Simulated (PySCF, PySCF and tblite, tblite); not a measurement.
# C3H7F: conformers and averaged spectra

Which conformers does C3H7F (`CCCF`) populate, and what do their averaged NMR parameters look like?

Programs: PySCF 2.14.0 with density-fitted response routines of our own, and tblite 0.8.0. All values are computed, except where a source is named. Atoms count from 0 throughout.

### 1 The starting structure

11 atoms, charge 0, multiplicity 1; geometry from: MMFF94s geometry.

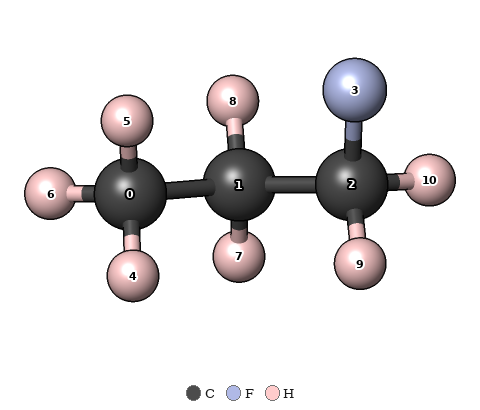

The starting geometry (carbon dark grey, fluorine light blue, hydrogen pink), atoms numbered.

### 2 GFN2-xTB relaxation, conformer 1

The job: settings as JSON, then the geometry in Å.

```
{"job": {"xc": "GFN2-xTB", "basis": "xTB", "kind": "relax"}, "charge": 0, "multiplicity": 1}
C      1.184500     0.486900    -0.052900
C      0.110900    -0.584600    -0.215700
C     -1.261000    -0.069500     0.128600
F     -1.306200     0.319500     1.422100
H      0.976000     1.331100    -0.714000
H      1.202900     0.866200     0.972500
H      2.164700     0.090600    -0.300300
H      0.135800    -0.966100    -1.228200
H      0.364600    -1.423800     0.465700
H     -1.539400     0.798900    -0.484000
H     -2.027400    -0.846600    -0.019600
```

Run with:

```sh
> OMP_NUM_THREADS=1 python ens_run.py task.json out
```

This one command runs the whole study; its stages follow in the order run.

The program printed:

```text
step      E/eV     max force
  0    -400.63921    1.121
  1    -400.66321    0.186
  2    -400.66507    0.126
  3    -400.66666    0.102
  4    -400.66739    0.083
  5    -400.66825    0.069
  6    -400.66856    0.040
  7    -400.66856    0.040
  8    -400.66868    0.034
  9    -400.66894    0.026
 10    -400.66899    0.025
 11    -400.66915    0.024
 12    -400.66922    0.023
 13    -400.66928    0.019
 14    -400.66932    0.015
 15    -400.66936    0.015
 16    -400.66940    0.019
 17    -400.66945    0.022
 18    -400.66950    0.022
 19    -400.66955    0.022
 20    -400.66963    0.030
 21    -400.66973    0.039
 22    -400.66988    0.041
 23    -400.67004    0.037
 24    -400.67016    0.022
 25    -400.67023    0.021
 26    -400.67029    0.022
 27    -400.67035    0.023
 28    -400.67042    0.023
 29    -400.67048    0.022
 30    -400.67052    0.014
 31    -400.67053    0.009
 32    -400.67054    0.006
 33    -400.67054    0.007
 34    -400.67055    0.007
 35    -400.67055    0.005
 36    -400.67056    0.005
 37    -400.67056    0.007
 38    -400.67056    0.006
 39    -400.67057    0.005
 40    -400.67057    0.004
```

Hardware: 1 thread of Arm Neoverse V1, shared host.

Gain 0.031 eV; displacement 0.04 Å root mean square.

**GFN2-xTB relaxation, conformer 2**

The job: settings as JSON, then the geometry in Å.

```
{"job": {"xc": "GFN2-xTB", "basis": "xTB", "kind": "relax"}, "charge": 0, "multiplicity": 1}
C      1.258300    -0.171200     0.327200
C      0.012600     0.582900    -0.158500
C     -1.195900    -0.322400    -0.190700
F     -2.266200     0.421700    -0.636500
H      1.483600    -1.005500    -0.331700
H      2.109600     0.501300     0.348200
H      1.102100    -0.562800     1.333500
H     -0.175500     1.435000     0.515500
H      0.202200     0.994400    -1.144100
H     -1.070900    -1.154800    -0.882700
H     -1.454500    -0.715900     0.794000
```

The program printed:

```text
step      E/eV     max force
  0    -400.66046    0.946
  1    -400.67247    0.221
  2    -400.67479    0.167
  3    -400.67663    0.127
  4    -400.67789    0.133
  5    -400.67874    0.078
  6    -400.67904    0.037
  7    -400.67904    0.037
  8    -400.67913    0.025
  9    -400.67929    0.025
 10    -400.67931    0.024
 11    -400.67941    0.024
 12    -400.67947    0.025
 13    -400.67954    0.023
 14    -400.67958    0.017
 15    -400.67962    0.016
 16    -400.67965    0.016
 17    -400.67969    0.019
 18    -400.67971    0.014
 19    -400.67973    0.009
 20    -400.67974    0.009
 21    -400.67975    0.008
 22    -400.67975    0.005
 23    -400.67975    0.003
```

The energy fell by 0.019 eV, and the atoms moved 0.02 Å (root mean square).

### 3 DFT optimisation, start 1: PBE0-D3(BJ)/def2-SVP

The job: settings as JSON, then the geometry in Å.

```
{"job": {"kind": "geom", "xc": "PBE0", "basis": "def2-SVP", "d3": "d3bj", "grid": 1, "maxiter": 40}, "charge": 0, "multiplicity": 1}
C      1.186293     0.497027    -0.067956
C      0.130068    -0.593308    -0.204752
C     -1.260997    -0.072624     0.126828
F     -1.345960     0.260381     1.458625
H      0.990865     1.309132    -0.765187
H      1.177596     0.899202     0.942156
H      2.175464     0.095900    -0.272916
H      0.113190    -0.979356    -1.225301
H      0.363268    -1.418593     0.470732
H     -1.494885     0.836936    -0.436482
H     -2.029477    -0.832025    -0.051711
```

The program printed:

```text
step      E/eV     max force
  0     -5931.28725   0.9769
  1     -5931.32076   0.3608
  2     -5931.31943   0.2501
  3     -5931.32534   0.0405
  4     -5931.32554   0.0128
```

Run time: 13 s. Hardware: 1 thread of Arm Neoverse V1, shared host; peak memory 0.35 GiB.

Relaxing gained 0.038 eV and moved the atoms by 0.06 Å on average (rms).

### 4 DFT optimisation, start 2: PBE0-D3(BJ)/def2-SVP

The job: settings as JSON, then the geometry in Å.

```
{"job": {"kind": "geom", "xc": "PBE0", "basis": "def2-SVP", "d3": "d3bj", "grid": 1, "maxiter": 40}, "charge": 0, "multiplicity": 1}
C      1.254241    -0.170625     0.329646
C      0.028119     0.592903    -0.151631
C     -1.194778    -0.311186    -0.194097
F     -2.294711     0.388452    -0.631400
H      1.472496    -1.003416    -0.335135
H      2.119951     0.485619     0.354065
H      1.092642    -0.563939     1.330756
H     -0.177355     1.432328     0.515311
H      0.204495     0.993981    -1.151479
H     -1.055484    -1.143794    -0.891824
H     -1.444192    -0.697654     0.799824
```

The program printed:

```text
step      E/eV     max force
  0     -5931.27003   0.8752
  1     -5931.30188   0.1755
  2     -5931.30268   0.0168
```

Wall time 6.8 s (1 thread of Arm Neoverse V1, shared host); peak memory 0.35 GiB.

The energy fell by 0.033 eV, and the atoms moved 0.02 Å (root mean square).

### 5 Shieldings, conformer 1: wB97X-D/pcSseg-1 in chloroform

The job: settings as JSON, then the geometry in Å.

```
{"job": {"xc": "wB97X-D", "basis": "pcSseg-1", "solvent": "chloroform", "kind": "nmr", "pop": true}, "charge": 0, "multiplicity": 1}
C      1.190938     0.490151    -0.049919
C      0.118002    -0.574130    -0.210812
C     -1.266195    -0.077272     0.133995
F     -1.308973     0.352271     1.440544
H      1.011209     1.344845    -0.722535
H      1.199778     0.873941     0.981063
H      2.191507     0.091504    -0.273894
H      0.093520    -0.951590    -1.247737
H      0.345915    -1.443191     0.429486
H     -1.552329     0.772112    -0.513478
H     -2.017947    -0.875967     0.007323
```

The program printed:

```text
coarse grid: 8688 points
cycle   1  E = -218.2154858696  dE =  2.760e-01  |g| = 4.845e-01  |ddm| = 2.572e+00
cycle   2  E = -218.2176382325  dE = -2.152e-03  |g| = 5.266e-01  |ddm| = 5.112e-01
cycle   3  E = -218.2563315864  dE = -3.869e-02  |g| = 3.090e-02  |ddm| = 2.584e-01
cycle   4  E = -218.2564947285  dE = -1.631e-04  |g| = 1.432e-02  |ddm| = 2.595e-02
cycle   5  E = -218.2565406562  dE = -4.593e-05  |g| = 2.915e-03  |ddm| = 1.234e-02
cycle   6  E = -218.2565428244  dE = -2.168e-06  |g| = 2.914e-04  |ddm| = 2.548e-03
final grid: 82832 points
cycle   7  E = -218.2886088023  dE = -1.334e-04  |g| = 6.159e-03  |ddm| = 3.050e-02
cycle   8  E = -218.2886098856  dE = -1.083e-06  |g| = 6.445e-03  |ddm| = 7.793e-03
cycle   9  E = -218.2886154409  dE = -5.555e-06  |g| = 4.184e-04  |ddm| = 3.116e-03
cycle  10  E = -218.2886154979  dE = -5.703e-08  |g| = 1.723e-04  |ddm| = 9.927e-04
cycle  11  E = -218.2886155056  dE = -7.734e-09  |g| = 3.630e-05  |ddm| = 1.938e-04
cycle  12  E = -218.2886155062  dE = -5.201e-10  |g| = 5.017e-06  |ddm| = 8.707e-05
converged SCF energy = -218.2886155062

GIAO shielding tensors (ppm)
atom      isotropic    diamagn.    paramagn.     s11        s22        s33       span
  0 C      172.956     247.335     -74.380    158.915    174.706    185.247     26.332
  1 C      158.209     247.977     -89.768    147.658    158.609    168.359     20.701
  2 C       98.898     242.213    -143.315     63.300     82.497    150.895     87.595
  3 F      432.228     474.571     -42.342    387.211    445.063    464.411     77.200
  4 H       30.542      29.786       0.756     26.754     28.012     36.859     10.105
  5 H       30.032      29.836       0.196     25.488     29.251     35.357      9.869
  6 H       30.269      28.902       1.367     25.872     27.765     37.169     11.297
  7 H       30.154      30.288      -0.134     25.743     28.402     36.316     10.573
  8 H       29.614      30.231      -0.618     25.471     28.204     35.166      9.695
  9 H       27.048      28.967      -1.919     22.869     26.990     31.286      8.417
 10 H       26.698      28.111      -1.414     22.403     26.795     30.894      8.491
```

Run time: 11 s. Hardware: 1 thread of Arm Neoverse V1, shared host; peak memory 0.52 GiB.

Key values: HOMO -11.07 eV, LUMO 3.59 eV; dipole 2.15 D.

The fields below are evaluated on a grid from the run's orbitals.

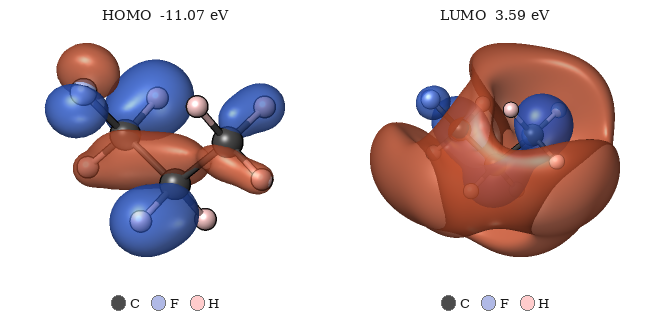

Frontier orbitals at wB97X-D/pcSseg-1; each surface holds 70 % of the orbital's density, blue and red mark the sign.

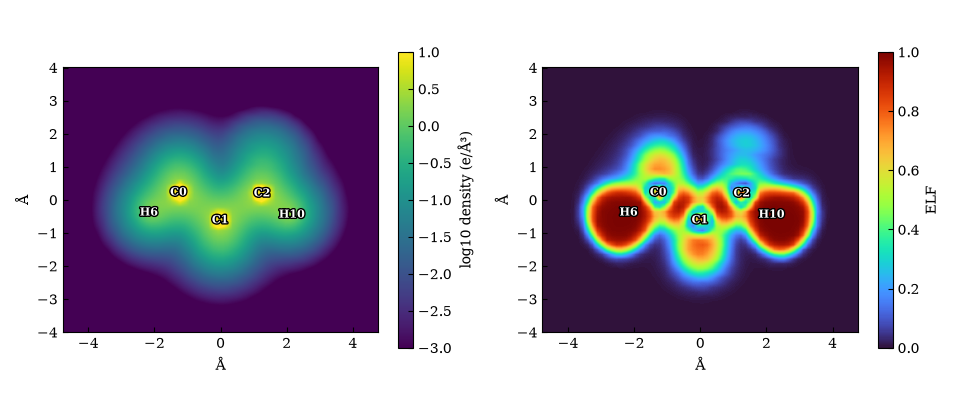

Density (left) and ELF (right) in a plane through or near 5 of the atoms.

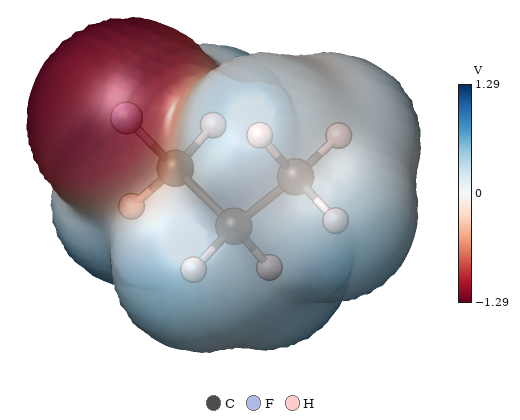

Electrostatic potential on the surface of density 0.002 e/bohr³; red is low, blue high. It runs from -1.29 V near F3 to 1.00 V near H9.

### 6 Single-point energy, conformer 1: CAM-B3LYP/def2-TZVP in chloroform

The job, as its differences from that of step 5:

```diff
@@ -1,2 +1,2 @@
-{"job": {"xc": "wB97X-D", "basis": "pcSseg-1", "solvent": "chloroform", "kind": "nmr", "pop": true}, "charge": 0, "multiplicity": 1}
+{"job": {"xc": "CAM-B3LYP", "basis": "def2-TZVP", "solvent": "chloroform", "kind": "sp"}, "charge": 0, "multiplicity": 1}
 C      1.190938     0.490151    -0.049919
```

The program printed:

```text
coarse grid: 8688 points
cycle   1  E = -218.3301128210  dE =  2.458e-01  |g| = 5.073e-01  |ddm| = 2.131e+00
cycle   2  E = -218.3191295737  dE =  1.098e-02  |g| = 6.231e-01  |ddm| = 6.397e-01
cycle   3  E = -218.3739527905  dE = -5.482e-02  |g| = 4.312e-02  |ddm| = 3.515e-01
cycle   4  E = -218.3742065713  dE = -2.538e-04  |g| = 2.150e-02  |ddm| = 3.415e-02
cycle   5  E = -218.3743056618  dE = -9.909e-05  |g| = 3.703e-03  |ddm| = 1.496e-02
cycle   6  E = -218.3743087361  dE = -3.074e-06  |g| = 3.133e-04  |ddm| = 2.999e-03
final grid: 82832 points
cycle   7  E = -218.3722013650  dE = -3.761e-05  |g| = 4.413e-03  |ddm| = 2.609e-02
cycle   8  E = -218.3722012266  dE =  1.384e-07  |g| = 4.751e-03  |ddm| = 5.041e-03
cycle   9  E = -218.3722052289  dE = -4.002e-06  |g| = 5.191e-04  |ddm| = 2.469e-03
cycle  10  E = -218.3722052604  dE = -3.148e-08  |g| = 2.103e-04  |ddm| = 4.453e-04
cycle  11  E = -218.3722052684  dE = -7.985e-09  |g| = 2.101e-05  |ddm| = 1.616e-04
cycle  12  E = -218.3722052685  dE = -9.840e-11  |g| = 5.957e-06  |ddm| = 2.829e-05
converged SCF energy = -218.3722052685
```

Run time: 6.5 s. Hardware: 1 thread of Arm Neoverse V1, shared host; peak memory 0.76 GiB.

This run: HOMO -10.60 eV, LUMO 2.24 eV; dipole 2.14 D.

### 7 Shieldings, conformer 2: wB97X-D/pcSseg-1 in chloroform

The job: settings as JSON, then the geometry in Å.

```
{"job": {"xc": "wB97X-D", "basis": "pcSseg-1", "solvent": "chloroform", "kind": "nmr", "pop": false}, "charge": 0, "multiplicity": 1}
C      1.251877    -0.169172     0.328345
C      0.019038     0.579913    -0.150028
C     -1.209329    -0.298847    -0.200236
F     -2.296084     0.415226    -0.641333
H      1.494757    -1.014707    -0.335496
H      2.131715     0.489975     0.356875
H      1.111190    -0.575489     1.343054
H     -0.192801     1.436693     0.511200
H      0.187930     0.998112    -1.156310
H     -1.051982    -1.153267    -0.883078
H     -1.440888    -0.705768     0.801042
```

The program printed:

```text
coarse grid: 8688 points
cycle   1  E = -218.2146868373  dE =  2.771e-01  |g| = 4.794e-01  |ddm| = 2.575e+00
cycle   2  E = -218.2171757860  dE = -2.489e-03  |g| = 5.176e-01  |ddm| = 5.154e-01
cycle   3  E = -218.2542077204  dE = -3.703e-02  |g| = 3.089e-02  |ddm| = 2.606e-01
cycle   4  E = -218.2543700614  dE = -1.623e-04  |g| = 1.449e-02  |ddm| = 2.584e-02
cycle   5  E = -218.2544171107  dE = -4.705e-05  |g| = 2.842e-03  |ddm| = 1.248e-02
cycle   6  E = -218.2544191941  dE = -2.083e-06  |g| = 2.648e-04  |ddm| = 2.375e-03
final grid: 82832 points
cycle   7  E = -218.2880021028  dE = -1.165e-04  |g| = 6.068e-03  |ddm| = 3.127e-02
cycle   8  E = -218.2880029993  dE = -8.966e-07  |g| = 6.448e-03  |ddm| = 8.046e-03
cycle   9  E = -218.2880088053  dE = -5.806e-06  |g| = 3.956e-04  |ddm| = 3.246e-03
cycle  10  E = -218.2880088513  dE = -4.602e-08  |g| = 2.018e-04  |ddm| = 9.344e-04
cycle  11  E = -218.2880088617  dE = -1.036e-08  |g| = 2.968e-05  |ddm| = 2.072e-04
cycle  12  E = -218.2880088621  dE = -3.943e-10  |g| = 4.228e-06  |ddm| = 8.522e-05
converged SCF energy = -218.2880088621

GIAO shielding tensors (ppm)
atom      isotropic    diamagn.    paramagn.     s11        s22        s33       span
  0 C      175.671     247.710     -72.039    169.719    170.396    186.900     17.181
  1 C      158.615     247.619     -89.003    142.403    162.906    170.537     28.134
  2 C       97.974     244.054    -146.080     56.270     78.744    158.908    102.638
  3 F      421.462     471.830     -50.368    391.920    409.313    463.154     71.234
  4 H       30.652      29.836       0.817     26.432     28.553     36.971     10.539
  5 H       30.191      28.805       1.386     25.967     27.532     37.074     11.107
  6 H       30.655      29.839       0.816     26.437     28.553     36.976     10.539
  7 H       29.734      30.275      -0.541     25.752     28.740     34.710      8.958
  8 H       29.739      30.276      -0.537     25.756     28.750     34.712      8.956
  9 H       27.002      29.271      -2.269     22.851     28.238     29.915      7.064
 10 H       26.992      29.258      -2.266     22.851     28.224     29.901      7.050
```

Run time: 6.6 s. Hardware: 1 thread of Arm Neoverse V1, shared host; peak memory 0.52 GiB.

This run: HOMO -11.03 eV, LUMO 3.51 eV; dipole 2.22 D.

### 8 Single-point energy, conformer 2: CAM-B3LYP/def2-TZVP in chloroform

The job, as its differences from that of step 7:

```diff
@@ -1,2 +1,2 @@
-{"job": {"xc": "wB97X-D", "basis": "pcSseg-1", "solvent": "chloroform", "kind": "nmr", "pop": false}, "charge": 0, "multiplicity": 1}
+{"job": {"xc": "CAM-B3LYP", "basis": "def2-TZVP", "solvent": "chloroform", "kind": "sp"}, "charge": 0, "multiplicity": 1}
 C      1.251877    -0.169172     0.328345
```

The program printed:

```text
coarse grid: 8688 points
cycle   1  E = -218.3310694379  dE =  2.457e-01  |g| = 4.998e-01  |ddm| = 2.143e+00
cycle   2  E = -218.3216692146  dE =  9.400e-03  |g| = 6.077e-01  |ddm| = 7.507e-01
cycle   3  E = -218.3730879437  dE = -5.142e-02  |g| = 4.305e-02  |ddm| = 4.234e-01
cycle   4  E = -218.3733399767  dE = -2.520e-04  |g| = 2.176e-02  |ddm| = 3.371e-02
cycle   5  E = -218.3734429021  dE = -1.029e-04  |g| = 3.503e-03  |ddm| = 1.570e-02
cycle   6  E = -218.3734456882  dE = -2.786e-06  |g| = 3.355e-04  |ddm| = 2.645e-03
final grid: 82832 points
cycle   7  E = -218.3719873750  dE = -3.663e-05  |g| = 4.256e-03  |ddm| = 2.509e-02
cycle   8  E = -218.3719871360  dE =  2.390e-07  |g| = 4.630e-03  |ddm| = 4.898e-03
cycle   9  E = -218.3719908822  dE = -3.746e-06  |g| = 5.122e-04  |ddm| = 2.548e-03
cycle  10  E = -218.3719909131  dE = -3.089e-08  |g| = 2.005e-04  |ddm| = 4.862e-04
cycle  11  E = -218.3719909205  dE = -7.459e-09  |g| = 1.947e-05  |ddm| = 1.886e-04
cycle  12  E = -218.3719909206  dE = -9.084e-11  |g| = 6.841e-06  |ddm| = 3.054e-05
converged SCF energy = -218.3719909206
```

It took 6.6 s on 1 thread of Arm Neoverse V1, shared host; peak memory 0.75 GiB.

In short: HOMO -10.55 eV, LUMO 2.16 eV; dipole 2.19 D.

### 9 Couplings, conformer 1: B3LYP/pcJ-1

The job: settings as JSON, then the geometry in Å.

```
{"job": {"xc": "B3LYP", "basis": "pcJ-1", "kind": "j"}, "charge": 0, "multiplicity": 1}
C      1.190938     0.490151    -0.049919
C      0.118002    -0.574130    -0.210812
C     -1.266195    -0.077272     0.133995
F     -1.308973     0.352271     1.440544
H      1.011209     1.344845    -0.722535
H      1.199778     0.873941     0.981063
H      2.191507     0.091504    -0.273894
H      0.093520    -0.951590    -1.247737
H      0.345915    -1.443191     0.429486
H     -1.552329     0.772112    -0.513478
H     -2.017947    -0.875967     0.007323
```

The program printed:

```text
coarse grid: 8688 points
cycle   1  E = -218.3005711230  dE =  1.354e-01  |g| = 5.361e-01  |ddm| = 2.312e+00
cycle   2  E = -218.2590480892  dE =  4.152e-02  |g| = 7.574e-01  |ddm| = 8.968e-01
cycle   3  E = -218.3535334516  dE = -9.449e-02  |g| = 6.068e-02  |ddm| = 5.281e-01
cycle   4  E = -218.3539407201  dE = -4.073e-04  |g| = 3.636e-02  |ddm| = 5.511e-02
cycle   5  E = -218.3542156948  dE = -2.750e-04  |g| = 4.700e-03  |ddm| = 2.646e-02
cycle   6  E = -218.3542199479  dE = -4.253e-06  |g| = 8.328e-04  |ddm| = 3.395e-03
final grid: 82832 points
cycle   7  E = -218.3885985687  dE = -9.072e-05  |g| = 6.721e-03  |ddm| = 1.289e-02
cycle   8  E = -218.3885901112  dE =  8.457e-06  |g| = 9.567e-03  |ddm| = 1.012e-02
cycle   9  E = -218.3886076304  dE = -1.752e-05  |g| = 6.702e-04  |ddm| = 5.908e-03
cycle  10  E = -218.3886076654  dE = -3.507e-08  |g| = 4.770e-04  |ddm| = 7.565e-04
cycle  11  E = -218.3886077065  dE = -4.110e-08  |g| = 2.381e-05  |ddm| = 3.033e-04
cycle  12  E = -218.3886077066  dE = -9.356e-11  |g| = 1.129e-05  |ddm| = 2.459e-05
converged SCF energy = -218.3886077066

Indirect spin-spin couplings (Hz)
  i      j    bonds     total        FC       PSO       DSO        SD
  0 C    1 C    1     37.320    37.470    -0.325     0.176         -
  0 C    2 C    2     -2.040    -1.913    -0.133     0.005         -
  0 C    3 F    3      3.931     4.743    -0.777    -0.028    -0.006
  0 C    4 H    1    130.362   128.501     1.250     0.612         -
  0 C    5 H    1    135.037   133.312     1.093     0.632         -
  0 C    6 H    1    133.999   132.181     1.243     0.574         -
  0 C    7 H    2     -4.150    -4.133     0.220    -0.237         -
  0 C    8 H    2     -2.170    -2.187     0.229    -0.212         -
  0 C    9 H    3      4.180     4.140     0.059    -0.019         -
  0 C   10 H    3      8.953     9.002     0.432    -0.482         -
  1 C    2 C    1     39.703    40.502    -1.028     0.229         -
  1 C    3 F    2     20.316    19.344    -0.374    -0.083     1.429
  1 C    4 H    2     -3.406    -3.431     0.212    -0.187         -
  1 C    5 H    2     -4.429    -4.473     0.201    -0.157         -
  1 C    6 H    2     -2.916    -2.930     0.220    -0.206         -
  1 C    7 H    1    128.066   126.184     1.059     0.822         -
  1 C    8 H    1    132.113   130.335     0.926     0.852         -
  1 C    9 H    2     -1.051    -0.933     0.032    -0.150         -
  1 C   10 H    2     -0.353    -0.195     0.009    -0.168         -
  2 C    3 F    1   -234.539  -281.632    25.235     0.662    21.196
  2 C    4 H    3      2.683     2.749    -0.089     0.023         -
  2 C    5 H    3      2.825     2.881    -0.029    -0.027         -
  2 C    6 H    3     11.297    11.339     0.381    -0.423         -
  2 C    7 H    2      2.948     2.967     0.024    -0.042         -
  2 C    8 H    2     -6.813    -6.654    -0.085    -0.074         -
  2 C    9 H    1    151.138   150.439    -0.289     0.989         -
  2 C   10 H    1    153.236   152.544    -0.270     0.962         -
  3 F    5 H    4      0.354     0.659    -1.075     0.914    -0.144
  3 F    6 H    4      1.729     1.965     1.227    -1.311    -0.152
  3 F    7 H    3     44.554    46.043     0.778    -2.132    -0.136
  3 F    8 H    3     10.512     8.964     2.185    -0.317    -0.319
  3 F    9 H    2     55.274    49.445    10.424    -1.313    -3.281
  3 F   10 H    2     53.969    48.334    10.297    -1.389    -3.274
  4 H    5 H    2    -13.918   -14.018     2.499    -2.399         -
  4 H    6 H    2    -14.116   -14.197     2.669    -2.588         -
  4 H    7 H    3      4.320     4.427     0.477    -0.584         -
  4 H    8 H    3     16.290    16.388     2.746    -2.843         -
  4 H    9 H    4     -0.239    -0.273    -1.112     1.147         -
  4 H   10 H    4     -0.434    -0.315     1.502    -1.621         -
  5 H    6 H    2    -14.167   -14.248     2.640    -2.559         -
  5 H    7 H    3     17.195    17.296     2.748    -2.850         -
  5 H    8 H    3      3.960     4.062     0.444    -0.547         -
  5 H    9 H    4     -0.401    -0.268     0.520    -0.653         -
  5 H   10 H    4     -0.731    -0.580     1.692    -1.843         -
  6 H    7 H    3      3.994     4.116     0.539    -0.661         -
  6 H    8 H    3      3.772     3.876     0.381    -0.485         -
  6 H    9 H    4     -0.402    -0.327     1.497    -1.573         -
  6 H   10 H    4      1.609     1.675     1.696    -1.762         -
  7 H    8 H    2    -15.907   -16.045     2.194    -2.056         -
  7 H    9 H    3      1.755     1.813     0.360    -0.419         -
  7 H   10 H    3      1.770     1.840     0.219    -0.289         -
  8 H    9 H    3     14.260    14.416     2.741    -2.897         -
  8 H   10 H    3      4.921     5.008     0.223    -0.310         -
  9 H   10 H    2    -10.314   -10.324     2.123    -2.113         -
```

It took 20 s on 1 thread of Arm Neoverse V1, shared host; peak memory 0.79 GiB.

Key values: HOMO -8.98 eV, LUMO 1.24 eV; dipole 1.79 D.

(Continued in part 2 of 2.)
